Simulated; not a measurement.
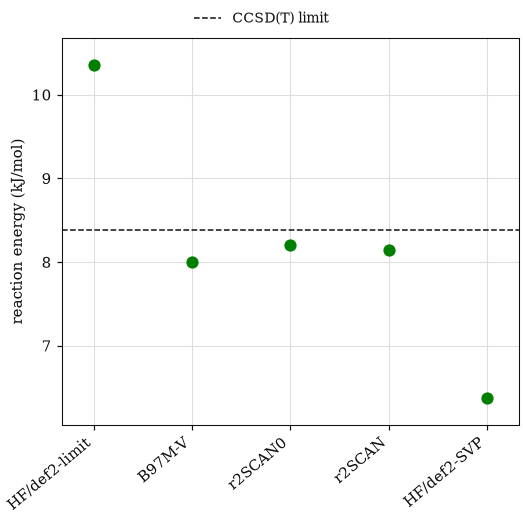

Electronic reaction energy of Si₂H₅O₂Br (O[SiH](Br)O[SiH3]) + GeHOCl ([OH][Ge][Cl]) [singlet] → GeSiH₃OCl ([SiH3][O][Ge][Cl]) [singlet] + SiH₃O₂Br (O[SiH](O)Br) (SMILES in brackets) at several levels (functionals in def2-TZVPP unless a basis is named), isolated molecules at PBE0-D4 triple-zeta geometries, minima by their frequencies, no zero-point or thermal terms. The line is frozen-core CCSD(T) at the basis limit (MP2 extrapolated from triple and quadruple zeta, plus CCSD(T) less MP2 in a smaller set). No dispersion term is added to r2SCAN0 and r2SCAN. The distance of HF/def2-SVP to the limit includes basis error.

Q: What range do the values span, the line included?

A: From 6.4 kJ/mol (HF/def2-SVP) to 10.4 kJ/mol (HF/def2-limit).

Q: Give the values.

A:
| level | kJ/mol | less CCSD(T) limit |
| --- | --- | --- |
| HF/def2-limit | 10.4 | 2.0 |
| B97M-V | 8.0 | −0.4 |
| r2SCAN0 | 8.2 | −0.2 |
| r2SCAN | 8.1 | −0.2 |
| HF/def2-SVP | 6.4 | −2.0 |
| CCSD(T) limit | 8.4 | 0.0 |

Caveats: no scalar relativity up to krypton; outer-core shells are correlated without core-valence functions, which makes the correlated values less sure; one conformer of each flexible molecule.
